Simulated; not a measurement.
# C3H5AlO: what the fields show

```xyz
10

O    -2.6651    0.5268    0.0952
C    -1.7439    0.7283    0.8431
C    -0.3396    0.3348    0.5617
C     0.0241   -0.2878   -0.5680
Al    1.8832   -0.7785   -0.8783
H    -1.9101    1.2374    1.8151
H     0.3838    0.5855    1.3369
H    -0.7932   -0.4826   -1.2644
H     2.3322   -1.5153   -2.2063
H     2.9118   -0.3998    0.2681
```

Geometry: PBE0-D4/def2-TZVP.

Computed with RKS PBE0-D4/def2-TZVPP.

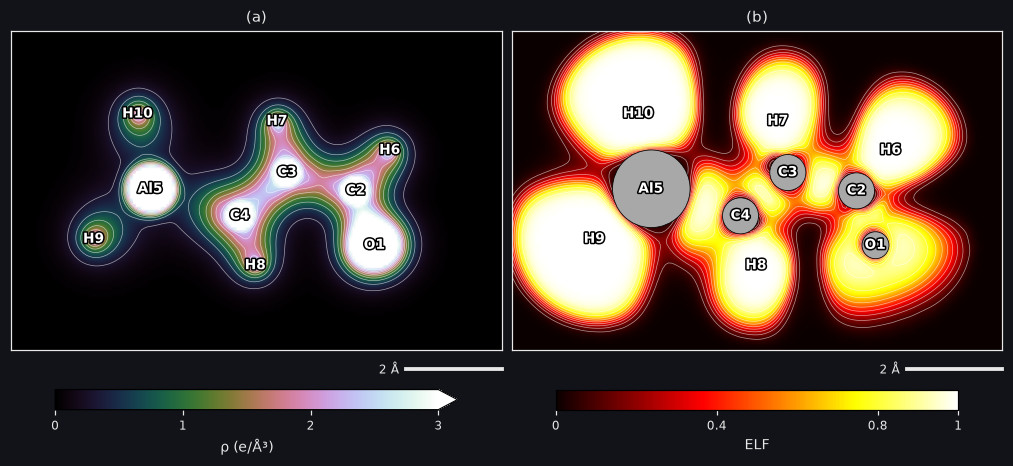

Figure 1. (a) total electron density; (b) electron localisation function on the molecular plane. Grey discs cover the atomic cores in the ELF map.

Read the bonding off the picture.

Answer. The plane passes through O, C, Al and H nuclei. C–O (1.20 Å): ρ is about 3.4 e/Å³ halfway; the ELF peaks at about 0.85 between the atoms: a multiple bond. C–C (1.34 Å): ρ at the midpoint is about 2.3 e/Å³; the ELF peaks at about 0.95 between the atoms: a multiple bond. C–Al (1.95 Å): ρ is about 0.73 e/Å³ halfway; the ELF peaks at about 0.95 between the atoms: a polar covalent bond. C–H (1.09 Å): ρ at the midpoint is about 2 e/Å³; the ELF climbs to about 1 towards the hydrogen, as it does in any bond to H: an ordinary covalent bond to hydrogen. C–C (1.49 Å): ρ at the midpoint is about 1.8 e/Å³; the ELF peaks at about 0.95 between the atoms: a covalent bond. The ELF also peaks beside O1, away from the bonds: lone-pair regions.

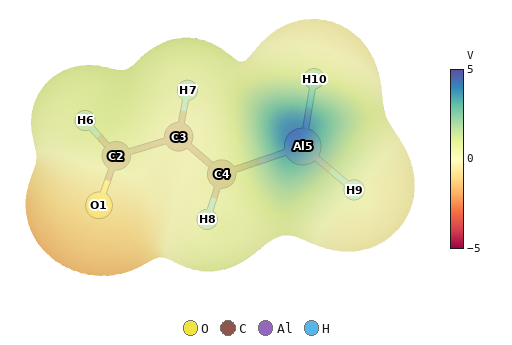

Figure 2. The electrostatic potential painted on the density surface at 0.002 e/bohr³, seen at a tilt; the colour scale runs from red (negative) to blue (positive).

Where is the surface potential most negative and most positive?

Answer. The most negative region (about −1.6 V) lies over O1, the most positive (about +4.0 V) over Al5. O1 is a likely acceptor of a hydrogen bond.

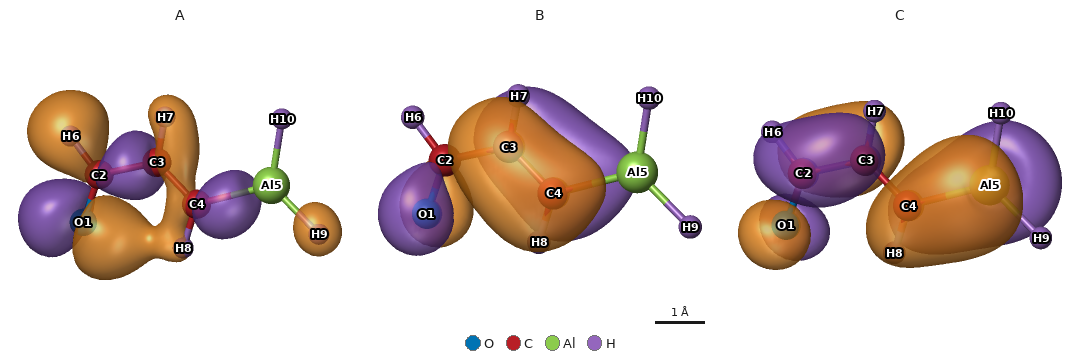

Figure 3. Three frontier orbitals at ±0.08 Å⁻³ᐟ² (orange and purple are the two phases), in no order.

Order the three orbitals by energy and name them.

Answer. B is the HOMO−1 (−8.50 eV). Its weight (Hirshfeld) is mainly on C4 (about 35 %), C3 (about 35 %) and O1 (about 15 %); it changes sign across the molecular plane (π type); π-bonding across C3–C4. A is the HOMO (−7.57 eV). By Hirshfeld shares it lies mainly on O1 (about 55 %), C2 (about 15 %), C3 (about 10 %) and H6 (about 10 %); it is symmetric in the molecular plane (an in-plane orbital: σ, lone-pair or in-plane π type). C is the LUMO (−2.71 eV). By Hirshfeld shares it lies mainly on Al5 (about 30 %), C4 (about 20 %), C3 (about 15 %), C2 (about 15 %) and O1 (about 15 %); it changes sign across the molecular plane (π type); π-bonding across C2–C3 and C4–Al5; π-antibonding (a node) across O1–C2 and C3–C4.

What is the HOMO–LUMO gap?

Answer. 4.86 eV between the orbital energies.

Timing: the PBE0-D4/def2-TZVPP single point behind this (10 atoms in its input) needed 4.2 s of wall time on 2 threads of AMD EPYC 7B13. Command: `dft run in.yaml --threads 2 --pin off --events-out ev --progress --plain --max-ram 4352MiB`. The host was shared with other jobs. The program was a development build.
